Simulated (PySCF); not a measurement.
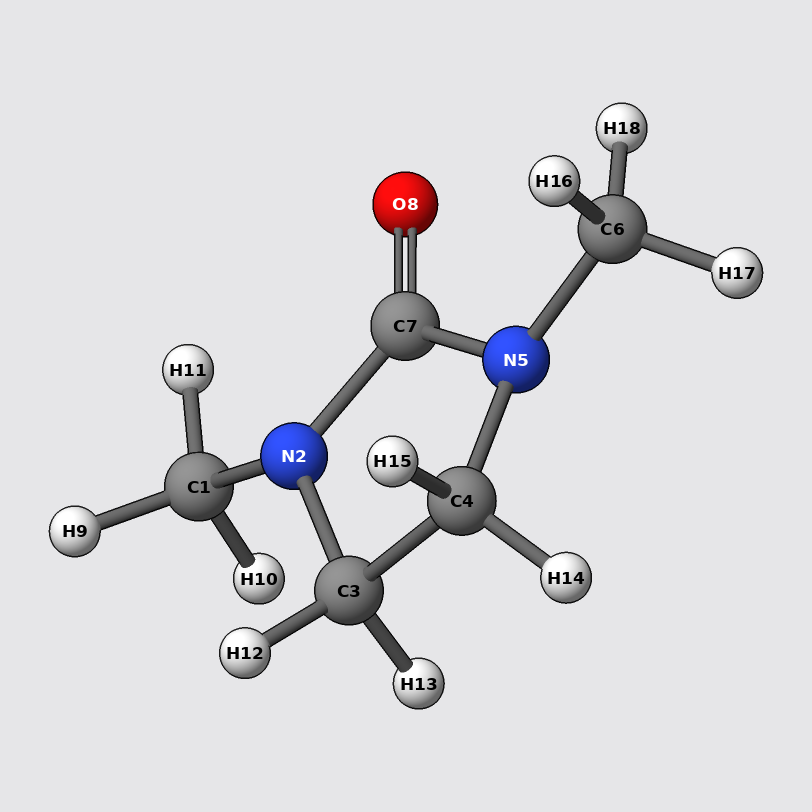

The questions are on isotropic NMR shieldings of the H atoms. Computed geometry: PBE0-D3(BJ)/def2-TZVP optimisation. No frequency run is at hand to confirm it as a minimum. Level of theory: GIAO PBE0/pcSseg-2 NMR shielding, non-relativistic, gas phase (PySCF 2.14.0).

List the isotropic NMR shieldings of the H atoms.

```json
{"atom": "H9", "σ (ppm)": "29.21"}
{"atom": "H10", "σ (ppm)": "29.53"}
{"atom": "H11", "σ (ppm)": "27.53"}
{"atom": "H12", "σ (ppm)": "28.32"}
{"atom": "H13", "σ (ppm)": "28.56"}
{"atom": "H14", "σ (ppm)": "28.32"}
{"atom": "H15", "σ (ppm)": "28.55"}
{"atom": "H16", "σ (ppm)": "29.53"}
{"atom": "H17", "σ (ppm)": "29.21"}
{"atom": "H18", "σ (ppm)": "27.52"}
```

Time and hardware: the PBE0/pcSseg-2 NMR shielding run behind this (18 atoms in its input) needed 57 s of wall time on 2 threads of AMD EPYC 7R13, with a peak memory of 2.6 GiB. The host was shared, so the time is rough.
